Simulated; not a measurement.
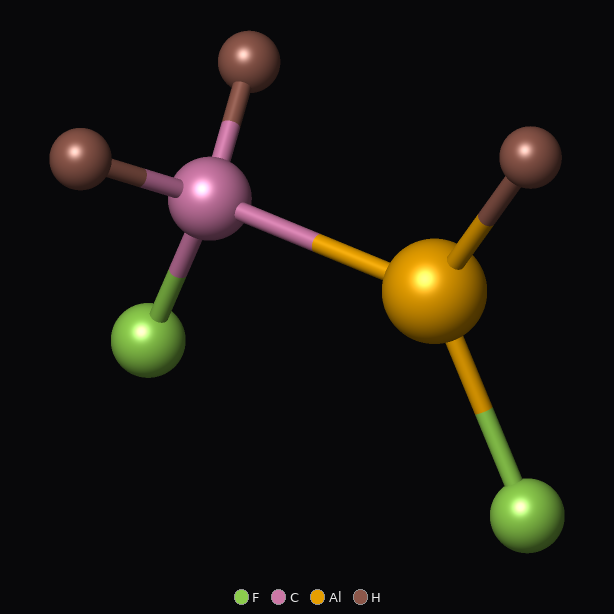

Harmonic vibrations computed with RKS PBE0-D4/def2-TZVP at a stationary point of the same level.

Question: Minimum or transition state?

Answer: A minimum: no imaginary frequency, and the lowest mode lies at 63 cm⁻¹.

Question: How many vibrational modes are there, and where do they lie?

Answer: 15 modes: 63, 115, 340, 388, 547, 665, 680, 863, 1061, 1244, 1280, 1450, 1956, 3007, 3049 cm⁻¹.

Timing: the PBE0-D4/def2-TZVP vibrational analysis behind this (7 atoms in its input) took 79 s on 2 threads of Arm Neoverse V1. The host was shared, so the time is rough. The program was a development build.
